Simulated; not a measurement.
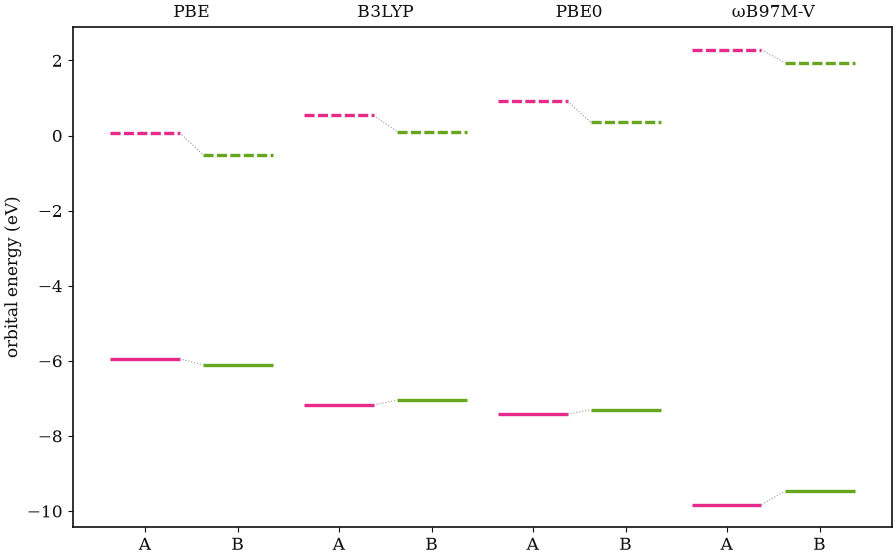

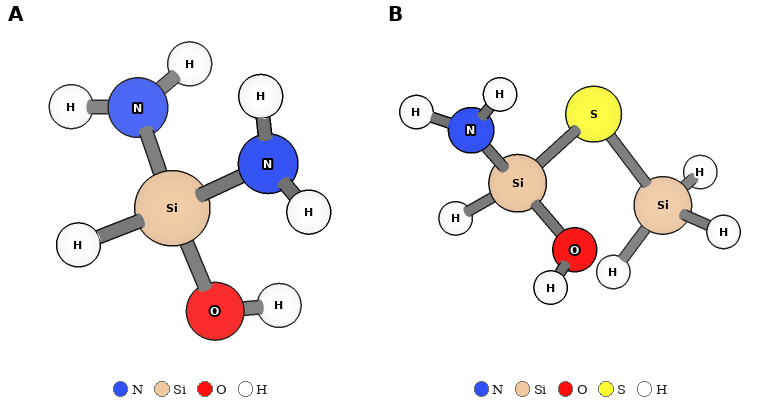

One change: A, SiN₂H₆O (SMILES N[SiH](N)O), becomes B, Si₂NH₇SO (SMILES N[Si@H](O)S[SiH3]). NH₂ on Si is replaced by SiH₃S (bound through S). HOMO (solid) and LUMO (dashed) computed in def2-TZVPP at PBE0-D4/def2-TZVP geometries, both minima by their frequencies, gas phase. Empty levels above zero depend strongly on the basis.

### What does the change do to HOMO and LUMO?

PBE: the HOMO falls by 0.16 eV, the LUMO falls by 0.58 eV, and the separation goes from 6.02 to 5.60 eV. B3LYP: the HOMO rises by 0.12 eV, the LUMO falls by 0.43 eV, and the separation goes from 7.71 to 7.16 eV. PBE0: the HOMO rises by 0.12 eV, the LUMO falls by 0.56 eV, and the separation goes from 8.33 to 7.65 eV. ωB97M-V: the HOMO rises by 0.36 eV, the LUMO falls by 0.35 eV, and the separation goes from 12.11 to 11.41 eV.

### Do the functionals agree on the effect?

Not on every direction; the HOMO shift lies between −0.16 and 0.36 eV and the LUMO shift between −0.58 and −0.35 eV, while the separations themselves differ by up to 6.1 eV between functionals.

Note: one conformer of each flexible molecule.
